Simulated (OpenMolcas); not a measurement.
**CsNa (NaCs), step by step**

We compute a series of 9 runs (UHF/def2-TZVPPD, CASSCF(2,2)/def2-TZVPPD, CASPT2(2,2)/def2-TZVPPD, CASPT2[IPEA 0](2,2)/def2-TZVPPD, SC-NEVPT2(2,2)/def2-TZVPPD, PC-NEVPT2(2,2)/def2-TZVPPD, MC-PDFT[tPBE](2,2)/def2-TZVPPD, MC-PDFT[ftPBE](2,2)/def2-TZVPPD, and more) of CsNa (NaCs). 

Program for the calculation: OpenMolcas 26.06.

### Step 1. Starting point

CsNa has 2 atoms, charge 0, and is taken as a singlet. As SMILES, `[Na][Cs]`. The Na1–Cs2 distance was set to 5.857 Å, away from the relaxed value.

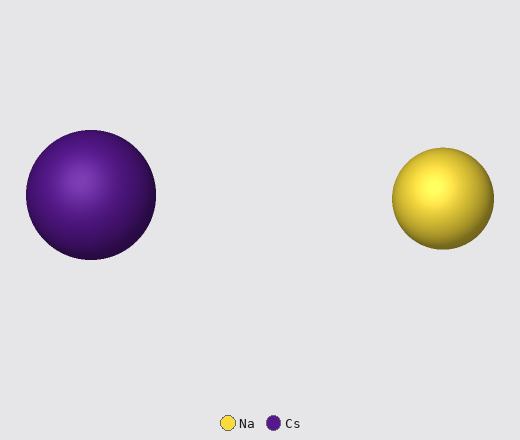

Viewed from a chosen angle; sodium yellow, caesium purple.

### Step 2. A single-point energy at UHF/def2-TZVPPD (core potential) (run 1)

step1.input

```
* CsNa Hartree-Fock

&GATEWAY
 BasLib=$CurrDir
 Coord
 2
 angstrom
 Na       0.000000       0.000000      -2.211790
 Cs       0.000000       0.000000       3.645610
 Basis=def2-TZVPPD
 Group=NoSym

&SEWARD

&SCF
 UHF
 Scramble=0.25
 PrOrbitals=1
```

The basis set def2-TZVPPD is read from a file made from the Basis Set Exchange's data (not shown).

On the command line:

```console
$ export MOLCAS_MEM=1860
$ pymolcas step1.input > step1.log
```

What it wrote:

```text
--- Start Module: gateway ---
[...]
--- Stop Module: gateway /rc=_RC_ALL_IS_WELL_ ---
--- Start Module: seward ---
[...]
      Basis functions           74
--- Stop Module: seward /rc=_RC_ALL_IS_WELL_ ---
--- Start Module: scf ---
[...]
       Convergence after  29 Iterations
[...]
::    Total SCF energy                               -181.7078366790
[...]
      Total spin, S                                     0.5836657411
[...]
      Total electronic charge=   20.000000
      Total            charge=   -0.000000
[...]
      Dipole Moment (debye):
      Origin of the operator (angstrom)=    0.0000    0.0000    2.7818
                   X=  7.3482E-05               Y= -8.0942E-05               Z=  6.7595E-01           Total=  6.7595E-01
      Quadrupole Moment (debye*angstrom):
[...]
--- Stop Module: scf /rc=_RC_ALL_IS_WELL_ ---
[...]
```

It took 3.9 s on 1 thread of Arm Neoverse V2, shared host; peak memory 0.43 GiB.

### Step 3. A single-point energy at CASSCF(2,2)/def2-TZVPPD (core potential) (run 2)

step2.input

```
* CsNa CASSCF

&GATEWAY
 BasLib = $CurrDir
 Coord
 2
 angstrom
 Na       0.000000       0.000000      -2.211790
 Cs       0.000000       0.000000       3.645610
 Basis = def2-TZVPPD
 Group = NoSym

&SEWARD

&RASSCF
 FileOrb = $CurrDir/step1.UnaOrb
 Spin = 1
 Nactel = 2 0 0
 Inactive = 9
 Ras2 = 2
 OrbListing = Nothing
```

The basis set def2-TZVPPD is read from a file made from the Basis Set Exchange's data (not shown).

On the command line:

```console
$ export MOLCAS_MEM=1860
$ pymolcas step2.input > step2.log
```

What it wrote:

```text
--- Start Module: gateway ---
[...]
--- Stop Module: gateway /rc=_RC_ALL_IS_WELL_ ---
--- Start Module: seward ---
[...]
      Basis functions           74
--- Stop Module: seward /rc=_RC_ALL_IS_WELL_ ---
--- Start Module: rasscf ---
[...]
      Number of active orbitals                  2
[...]
      Spin quantum number                      0.0
[...]
      Active orbitals                            2
[...]
      Number of CSFs                             3
[...]
      Number of root(s) required                 1
[...]
      Convergence after 21 iterations
[...]
      printout of CI-coefficients larger than  0.05 for root  1
      energy=    -181.709711
      conf/sym  11     Coeff  Weight
             1  20  -0.87406 0.76397
             3  02   0.48582 0.23603
      Natural orbitals and occupation numbers for root  1
      sym 1:   1.527950   0.472050
      ************************************************************************************************************************
      *                                                    Final results                                                     *
[...]
::    RASSCF root number  1 Total energy:   -181.70971138
[...]
      Total electronic charge=   20.000000
      Total            charge=   -0.000000
[...]
      Dipole Moment (debye):
      Origin of the operator (angstrom)=    0.0000    0.0000    2.7818
                   X= -8.6092E-06               Y=  8.3703E-06               Z=  2.2734E+00           Total=  2.2734E+00
      Quadrupole Moment (debye*angstrom):
[...]
--- Stop Module: rasscf /rc=_RC_ALL_IS_WELL_ ---
[...]
```

Wall time 4.2 s (1 thread of Arm Neoverse V2, shared host); peak memory 0.43 GiB.

Runs 3 to 8 aren't shown in full; the table further down has their settings and results.

### Step 4. The energy at MRCI(2,2)/def2-TZVPPD (core potential) (run 9)

step9.inp

```
&GATEWAY
BASLIB = $CurrDir
COORD
2
angstrom
Na       0.000000       0.000000      -2.211790
Cs       0.000000       0.000000       3.645610
BASIS = def2-TZVPPD
GROUP = NoSym
&SEWARD
&RASSCF
FILEORB = $CurrDir/step2.RasOrb
SPIN = 1
NACTEL = 2 0 0
INACTIVE = 9
RAS2 = 2
ORBLISTING = Nothing
&MOTRA
LUMORB
FROZEN = 1
&GUGA
ELECTRONS = 18
SPIN = 1
INACTIVE = 8
ACTIVE = 2
CIALL = 1
&MRCI
SDCI
```

The basis set def2-TZVPPD is read from a file made from the Basis Set Exchange's data (not shown).

On the command line:

```console
$ export MOLCAS_MEM=1860
$ pymolcas step9.inp > step9.log
```

What it wrote:

```text
--- Start Module: gateway ---
[...]
--- Stop Module: gateway /rc=_RC_ALL_IS_WELL_ ---
[...]
      Basis functions           74
[...]
      Number of active orbitals                  2
[...]
      Spin quantum number                      0.0
[...]
      Active orbitals                            2
[...]
      Number of CSFs                             3
[...]
      Number of root(s) required                 1
[...]
      Convergence after  4 iterations
[...]
      printout of CI-coefficients larger than  0.05 for root  1
      energy=    -181.709711
      conf/sym  11     Coeff  Weight
             1  20  -0.87406 0.76398
             3  02   0.48582 0.23602
      Natural orbitals and occupation numbers for root  1
      sym 1:   1.527960   0.472040
      ************************************************************************************************************************
      *                                                    Final results                                                     *
[...]
::    RASSCF root number  1 Total energy:   -181.70971138
[...]
      Dipole Moment (debye):
      Origin of the operator (angstrom)=    0.0000    0.0000    2.7818
                   X= -6.6594E-06               Y=  6.5367E-06               Z=  2.2732E+00           Total=  2.2732E+00
      Quadrupole Moment (debye*angstrom):
[...]
      *** WARNING: Default frozen orbitals is overwritten by user input.
      *** Default values:   2
[...]
--- Start Module: guga ---
[...]
--- Stop Module: guga /rc=_RC_ALL_IS_WELL_ ---
--- Start Module: mrci ---
[...]
       (But an ACPF correction will be computed)
       USE THE DEFAULT ACPF G-VALUE GFAC=  0.11111111111111110
[...]
                      CI ENERGY:  -182.01374589
[...]
                ACPF CORRECTION:    -0.02139272
[...]
      Total electronic charge=   20.000000
      Total            charge=    0.000000
[...]
     ACPF CORRECTION:     -0.02139272
[...]
  CI State   1     Total energy:   -182.01374589     QDav:     -0.02428037     QACPF:     -0.02139272
[...]
--- Stop Module: mrci /rc=_RC_ALL_IS_WELL_ ---
[...]
```

Wall time 14 s (1 thread of Arm Neoverse V2, shared host); peak memory 0.43 GiB.

### Step 5. All runs side by side

```
run                                             level  scramble           active rule  energy (Eh)  dipole moment (D) of the reference  wall time
  1                  UHF/def2-TZVPPD (core potential)      0.25                     –  -181.707837                                0.68      3.9 s
  2          CASSCF(2,2)/def2-TZVPPD (core potential)         –  uhf natural orbitals  -181.709711                                2.27      4.2 s
  3          CASPT2(2,2)/def2-TZVPPD (core potential)         –  uhf natural orbitals  -182.017310                                2.27      2.6 s
  4  CASPT2[IPEA 0](2,2)/def2-TZVPPD (core potential)         –  uhf natural orbitals  -182.018920                                2.27      2.6 s
  5       SC-NEVPT2(2,2)/def2-TZVPPD (core potential)         –  uhf natural orbitals  -182.017015                                2.27      2.5 s
  6       PC-NEVPT2(2,2)/def2-TZVPPD (core potential)         –  uhf natural orbitals  -182.017016                                2.27      2.5 s
  7   MC-PDFT[tPBE](2,2)/def2-TZVPPD (core potential)         –  uhf natural orbitals  -182.312114                                2.27      2.6 s
  8  MC-PDFT[ftPBE](2,2)/def2-TZVPPD (core potential)         –  uhf natural orbitals  -182.361662                                2.27      2.6 s
  9            MRCI(2,2)/def2-TZVPPD (core potential)         –  uhf natural orbitals  -182.013746                                2.27       14 s
```

### Step 6. Results

| quantity | value |
| --- | --- |
| run 9, MRCI(2,2)/def2-TZVPPD: total energy | -182.01375 Eh |
| run 9, MRCI(2,2)/def2-TZVPPD: dipole moment (CASSCF density) | 2.27 D |

Below the UHF energy at the same shape and in the same basis (def2-TZVPPD): CASSCF(2,2) -1.9 mEh; CASPT2(2,2) -309.5 mEh; CASPT2[IPEA 0](2,2) -311.1 mEh; SC-NEVPT2(2,2) -309.2 mEh; PC-NEVPT2(2,2) -309.2 mEh; MRCI(2,2) -305.9 mEh. Active-space methods hold only the correlation inside their space unless a perturbation or CI step follows. Spin contamination of the reference: run 1 ⟨S²⟩ = 0.92. Where it is this large, the reference is a mixture of spin states, and values that rest on it are in doubt. All runs together took 38 s, the longest 14 s.
